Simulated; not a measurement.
C₈H₁₁Ga

Input file:

```
crystal:
  periodic: [false, false, false]
  atoms:
    - {symbol: Ga, position_ang: [0.770238, 1.370001, -0.003393]}
    - {symbol: C, position_ang: [2.745930, 1.338421, 0.174266]}
    - {symbol: H, position_ang: [3.192222, 0.538323, -0.451591]}
    - {symbol: H, position_ang: [3.020673, 1.115802, 1.227837]}
    - {symbol: H, position_ang: [3.211263, 2.305787, -0.099233]}
    - {symbol: C, position_ang: [-0.284057, 3.040882, -0.183824]}
    - {symbol: H, position_ang: [-1.186241, 3.016786, 0.461683]}
    - {symbol: H, position_ang: [-0.639516, 3.144189, -1.231622]}
    - {symbol: H, position_ang: [0.306833, 3.944421, 0.064205]}
    - {symbol: C, position_ang: [-0.198382, -0.352381, 0.001366]}
    - {symbol: C, position_ang: [-1.598850, -0.405673, -0.195702]}
    - {symbol: C, position_ang: [-2.290283, -1.627799, -0.197957]}
    - {symbol: C, position_ang: [-1.589405, -2.828024, 0.005809]}
    - {symbol: C, position_ang: [-0.199320, -2.801971, 0.206481]}
    - {symbol: C, position_ang: [0.484691, -1.575690, 0.201122]}
    - {symbol: H, position_ang: [-2.164948, 0.528543, -0.350410]}
    - {symbol: H, position_ang: [-3.380719, -1.647252, -0.354925]}
    - {symbol: H, position_ang: [-2.129016, -3.788378, 0.007453]}
    - {symbol: H, position_ang: [0.351381, -3.742956, 0.365639]}
    - {symbol: H, position_ang: [1.577485, -1.573032, 0.352786]}
basis:
  gaussian: {orbitals: def2-TZVP, initial_orbitals: start.molden}
hamiltonian: {xc: pbe0, dispersion: d4}
scf: {omitted_lower_state_checks: [starts]}
output: {forces: true, orbitals: {seedname: orbitals}}
```

Run with:

```sh
dft run in.yaml --threads 2 --pin off --events-out ev --progress --plain --max-ram 32768MiB --backend cuda --devices 0, --max-vram 18GiB
```

Geometry: PBE-D4/def2-SVP; not at a stationary point (largest force 0.6 eV/Å).

Level of theory: RKS PBE0-D4/def2-TZVP.

### Predict the electron density and electron localisation function between the atoms.

C–C (1.40 Å): ρ is about 2.1 e/Å³ halfway; the ELF peaks at about 0.95 between the atoms; a covalent bond.
C–Ga (1.98 Å): ρ at the midpoint is about 0.78 e/Å³; the ELF peaks at about 0.95 in the valence shell of C, 0.7 Å from its nucleus, and is about 0.55 at the midpoint.
C–H (1.10 Å): ρ is about 2 e/Å³ halfway; the ELF climbs to about 1 towards the hydrogen, as it does in any bond to H (a covalent bond by its length).

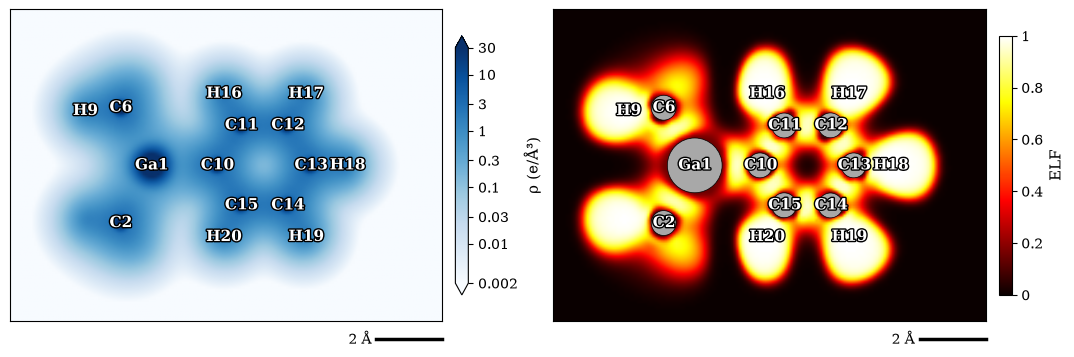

Computed electron density and electron localisation function on the plane of atoms C2, Ga1 and C10, in this order. Grey discs cover the atomic cores in the ELF map. 

The PBE0-D4/def2-TZVP single point behind this (20 atoms in its input) needed 8.5 s of wall time on one NVIDIA H100 GPU, with 2 threads of AMD EPYC 7R13. The host and GPU were shared, and the program was a development build.
